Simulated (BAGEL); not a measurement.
# SiHSF (SMILES F[Si]S): a chain of runs

Aim: a single-point energy (HF/6-31G**), then a geometry optimisation (CASSCF(2,2)/6-31G**) of SiHSF. 

Program for the calculation: BAGEL 1.2.2.

1 further run of the same task is left out (it didn't finish).

## Step 1: The structure to begin with

SiHSF: 4 atoms, total charge 0, spin state singlet. SMILES: `F[Si]S`. The shape comes from a force field and isn't a relaxed structure.

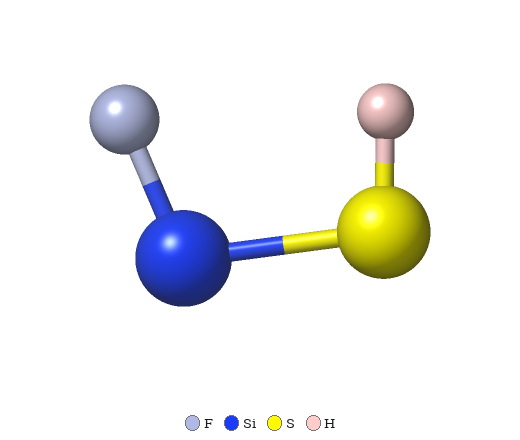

The structure, seen from a chosen angle (fluorine light blue, silicon blue, sulfur yellow, hydrogen pink).

## Step 2: The energy at HF/6-31G(d,p) (density fitting with qzvpp-jkfit, spherical functions) (run 1)

Contents of input.json:

```json
{ "bagel" : [

{
  "title" : "molecule",
  "basis" : "6-31gss.json",
  "df_basis" : "qzvpp-jkfit",
  "geometry" : [
    { "atom" : "F", "xyz" : [ -2.23119964,  0.06916398,  2.17186224 ] },
    { "atom" : "Si", "xyz" : [  0.11848583,  1.78427941,  1.42749911 ] },
    { "atom" : "S", "xyz" : [  1.84399475, -0.04478651, -1.73835906 ] },
    { "atom" : "H", "xyz" : [  0.37359885, -1.92260736, -1.89936373 ] }
  ]
},
{ "title" : "hf" },
{ "title" : "print", "file" : "orbitals.molden", "orbitals" : "true" }

]}
```

The basis set 6-31G** is read from a file made from the Basis Set Exchange's data (not shown).

Launch:

```sh
$ BAGEL_NUM_THREADS=1 BAGEL input.json > input.out
```

Output:

```text
* using 1 threads per process

  ===============================================================
  ===============================================================

  *** Geometry ***

  { "atom" : "F", "xyz" : [     -2.231200,      0.069164,      2.171862 ] },
  { "atom" : "Si", "xyz" : [      0.118486,      1.784279,      1.427499 ] },
  { "atom" : "S", "xyz" : [      1.843995,     -0.044787,     -1.738359 ] },
  { "atom" : "H", "xyz" : [      0.373599,     -1.922607,     -1.899364 ] },

  Number of auxiliary basis functions:      351

  Since a DF basis is specified, we compute 2- and 3-index integrals:
    o Being stored without compression. Storage requirement is 0.008 GB

  Number of basis functions:       55
  Number of electrons      :       40

    * METHOD: MOLECULE                             0.20

  *** RHF ***

  === Nuclear Repulsion ===
   134.0797730588

      * DIIS with orbital gradients will be used.

  === RHF iteration (6-31gss.json) ===
      0       -786.36177276          0.02191381           0.05
      1       -786.44693059          0.01493100           0.04
      2       -786.49581326          0.00147925           0.03
      3       -786.49720966          0.00042267           0.03
      4       -786.49735275          0.00013853           0.03
      5       -786.49737163          0.00003620           0.03
      6       -786.49737309          0.00001126           0.03
      7       -786.49737324          0.00000349           0.03
      8       -786.49737326          0.00000119           0.03
      9       -786.49737326          0.00000043           0.02
     10       -786.49737326          0.00000013           0.02
     11       -786.49737326          0.00000004           0.03
     12       -786.49737326          0.00000001           0.03
     13       -786.49737326          0.00000000           0.03
    * SCF iteration converged.

    * Permanent dipole moment:
           (    0.179823,     0.152467,    -0.051123) a.u.

    * METHOD: HF                                   0.60

    * METHOD: PRINT                                0.01

  ===============================================================
```

Wall time 1.1 s (1 thread of Intel Xeon Platinum 8375C at 2.90GHz (Ice Lake), shared host); peak memory 0.14 GiB.

## Step 3: A structure relaxation at CASSCF(2,2)/6-31G(d,p) (density fitting with qzvpp-jkfit, spherical functions, hessian update flowchart, 2 states averaged) (run 2)

Contents of casscf.json:

```json
{ "bagel": [

{
  "title": "molecule",
  "basis": "6-31gss.json",
  "df_basis": "qzvpp-jkfit",
  "angstrom": "false",
  "geometry": [
    { "atom": "F", "xyz": [    -2.23119964,     0.06916398,     2.17186224 ] },
    { "atom": "Si", "xyz": [     0.11848583,     1.78427941,     1.42749911 ] },
    { "atom": "S", "xyz": [     1.84399475,    -0.04478651,    -1.73835906 ] },
    { "atom": "H", "xyz": [     0.37359885,    -1.92260736,    -1.89936373 ] }
  ]
},

{ "title": "hf" },

{
  "title": "optimize",
  "target": 0,
  "hess_update": "flowchart",
  "maxiter": 40,
  "method": [
    {
      "title": "casscf",
      "nstate": 2,
      "nact": 2,
      "nclosed": 19,
      "active": [19, 21],
      "maxiter": 200,
      "natocc": "true",
      "canonical": "true"
    }
  ]
}

]}
```

The basis set 6-31G** is read from a file made from the Basis Set Exchange's data (not shown).

Launch:

```sh
$ BAGEL_NUM_THREADS=1 BAGEL casscf.json > casscf.out
```

Output:

```text
* using 1 threads per process

  ===============================================================
  ===============================================================

  *** Geometry ***

  { "atom" : "F", "xyz" : [     -2.231200,      0.069164,      2.171862 ] },
  { "atom" : "Si", "xyz" : [      0.118486,      1.784279,      1.427499 ] },
  { "atom" : "S", "xyz" : [      1.843995,     -0.044787,     -1.738359 ] },
  { "atom" : "H", "xyz" : [      0.373599,     -1.922607,     -1.899364 ] },

  Number of auxiliary basis functions:      351

  Since a DF basis is specified, we compute 2- and 3-index integrals:
    o Being stored without compression. Storage requirement is 0.008 GB

  Number of basis functions:       55
  Number of electrons      :       40

    * METHOD: MOLECULE                             0.11

  *** RHF ***

  === Nuclear Repulsion ===
   134.0797730588

      * DIIS with orbital gradients will be used.

  === RHF iteration (6-31gss.json) ===
      0       -786.36177276          0.02191381           0.03
      1       -786.44693059          0.01493100           0.02
      2       -786.49581326          0.00147925           0.02
      3       -786.49720966          0.00042267           0.03
      4       -786.49735275          0.00013853           0.02
      5       -786.49737163          0.00003620           0.02
      6       -786.49737309          0.00001126           0.03
      7       -786.49737324          0.00000349           0.02
      8       -786.49737326          0.00000119           0.03
      9       -786.49737326          0.00000043           0.02
     10       -786.49737326          0.00000013           0.03
     11       -786.49737326          0.00000004           0.02
     12       -786.49737326          0.00000001           0.02
     13       -786.49737326          0.00000000           0.03
    * SCF iteration converged.

    * Permanent dipole moment:
           (    0.179823,     0.152467,    -0.051123) a.u.

    * METHOD: HF                                   0.45

    o Connectivitiy analysis
       bond:       0     1     bond length    3.0028 bohr
       bond:       1     2     bond length    4.0430 bohr
       bond:       2     3     bond length    2.3904 bohr
      Nonredundant internal coordinate generated (dim = 6)
    * Use approximate Hessian for optimization
  ---------------------------
      CASSCF calculation
  ---------------------------

    ==== Active orbitals : =====
         Orbital 19
         Orbital 21
    ============================

    * nstate   :      2
    * nclosed  :     19
    * nact     :      2
    * nvirt    :     34
  === CASSCF iteration (6-31gss.json) ===

    * Using the second-order algorithm

      0  0      -786.49850930     9.84e-03      0.01
      0  1      -786.25245642     0.00e+00      0.01

      1  0      -786.49163865     2.89e-04      0.20
      1  1      -786.28021963     0.00e+00      0.20

      2  0      -786.49153169     1.59e-06      0.18
      2  1      -786.28035729     0.00e+00      0.18

      3  0      -786.49152997     8.21e-08      0.16
      3  1      -786.28035901     0.00e+00      0.16

      4  0      -786.49152988     4.66e-09      0.14
      4  1      -786.28035910     0.00e+00      0.14

    * Second-order optimization converged. *

     guess   0:   closed 1.                   open ..
     guess   1:   closed ..                   open 11

  === FCI iteration ===

      0  0      -786.49006997     1.57e-02      0.00
      0  1      -786.27277461     3.04e-02      0.00

      1  0 *    -786.49152988     1.15e-16      0.00
      1  1 *    -786.28035910     6.84e-16      0.00

     * ci vector, state   0, <S^2> = 0.0000
       2.     0.9815159888
       ab     0.1312947903
       ba     0.1312947903

     * ci vector, state   1, <S^2> = 0.0000
       ab    -0.6886826581
       ba    -0.6886826581
       2.     0.1900892574
       .2     0.1236869717
    * Permanent dipole moment: Unrelaxed
           (    0.281843,     0.079252,    -0.214522) a.u.

  === CASSCF Z-vector iteration ===

         0      0.0006099821     0.0129205578      0.05
         1      0.0003560130     0.0141111907      0.05
         2      0.0004332181     0.0093894336      0.05
         3      0.0002403196     0.0048542806      0.05
         4      0.0000976677     0.0022234291      0.05
         5      0.0000391046     0.0003928134      0.05
         6      0.0000111560     0.0001267777      0.05
         7      0.0000055488     0.0000350156      0.05
         8      0.0000053583     0.0000101565      0.05
         9      0.0000041915     0.0000152742      0.05
        10      0.0000016784     0.0000049247      0.05
        11      0.0000008807     0.0000015692      0.05
        12      0.0000005417     0.0000006080      0.05
        13      0.0000002116     0.0000008954      0.05
        14      0.0000000521     0.0000000673      0.05
        15      0.0000000170     0.0000000467      0.05
        16      0.0000000075     0.0000000156      0.05
        17      0.0000000027     0.0000000054      0.05
    * Permanent dipole moment: Relaxed
           (    0.110371,     0.239998,     0.086251) a.u.

  * Nuclear energy gradient

    o Atom   0
        x          0.0060836579
        y          0.0123877743
        z          0.0042795100
    o Atom   1
        x         -0.0127125377
        y         -0.0187009258
        z         -0.0032194861
    o Atom   2
        x         -0.0198200702
        y         -0.0304192730
        z         -0.0070662690
    o Atom   3
        x          0.0264489500
        y          0.0367324244
        z          0.0060062451
  * Gradient computed with                              1.81

  === Convergence status ===

                         Maximum     Tolerance   Converged?
  * Gradient            0.036732      0.000300           No
  * Displacement        0.087592      0.001200           No
  * Energy change    -786.491530      0.000001           No

  *** Geometry optimization started ***
     iter         energy               grad rms       time

      1       -786.49152988          0.01867144        2.58
      2       -786.49526875          0.00813811        2.50
      3       -786.49599707          0.00168751        2.60
      4       -786.49602082          0.00076577        2.81
      5       -786.49603213          0.00024092        2.50
      6       -786.49603301          0.00012517        2.30

  *** Geometry ***

  { "atom" : "F", "xyz" : [     -2.143909,      0.086671,      2.105070 ] },
  { "atom" : "Si", "xyz" : [      0.209159,      1.888619,      1.431090 ] },
  { "atom" : "S", "xyz" : [      1.732169,     -0.137820,     -1.709530 ] },
  { "atom" : "H", "xyz" : [      0.107774,     -2.052378,     -1.809777 ] },

    * METHOD: OPTIMIZE                            15.30

  ===============================================================
```

Run time: 16 s. Hardware: 1 thread of Intel Xeon Platinum 8375C at 2.90GHz (Ice Lake), shared host; peak memory 0.14 GiB.

Steps, from the record of the run:

```csv
step,energy from the first frame kept (eV),largest force (eV/Å)
0,0.0000,2.3480
1,-0.1017,0.9907
2,-0.1216,0.2049
3,-0.1222,0.0973
4,-0.1225,0.0332
5,-0.1225,0.0142
```

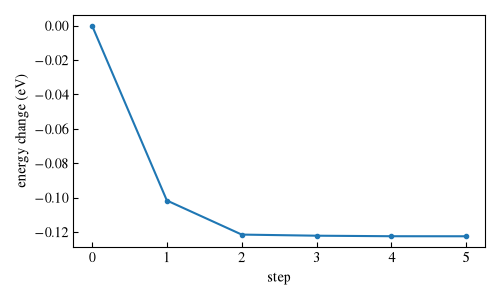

Energy along the run.

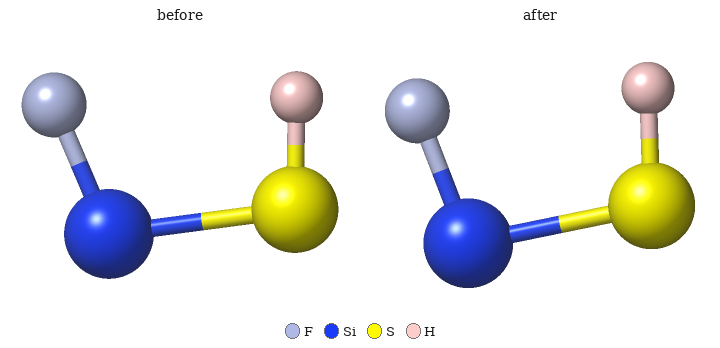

Before and after, at one scale.

After the run. Bond lengths: F1–Si2 1.608 Å, Si2–S3 2.136 Å, S3–H4 1.330 Å. Angles: F1–Si2–S3 99.6°, Si2–S3–H4 99.8°.

## Step 4: What came out

```
                                    quantity          value
             run 1, HF/6-31G**: total energy  -786.49737 Eh
            run 1, HF/6-31G**: dipole moment         0.61 D
              run 1, HF/6-31G**: HOMO energy       -9.68 eV
              run 1, HF/6-31G**: LUMO energy        1.05 eV
            run 1, HF/6-31G**: HOMO–LUMO gap       10.73 eV
run 2, CASSCF(2,2)/6-31G**: energy of root 0  -786.49603 Eh
```

In words: The orbitals (run 2, CASSCF(2,2)/6-31G**) are averaged over several states, so each root lies above its own optimum (it can stand above Hartree-Fock), and forces and dipoles share that bias. The optimisation (run 2, CASSCF(2,2)/6-31G**) took 6 steps and changed the energy by -0.123 eV.
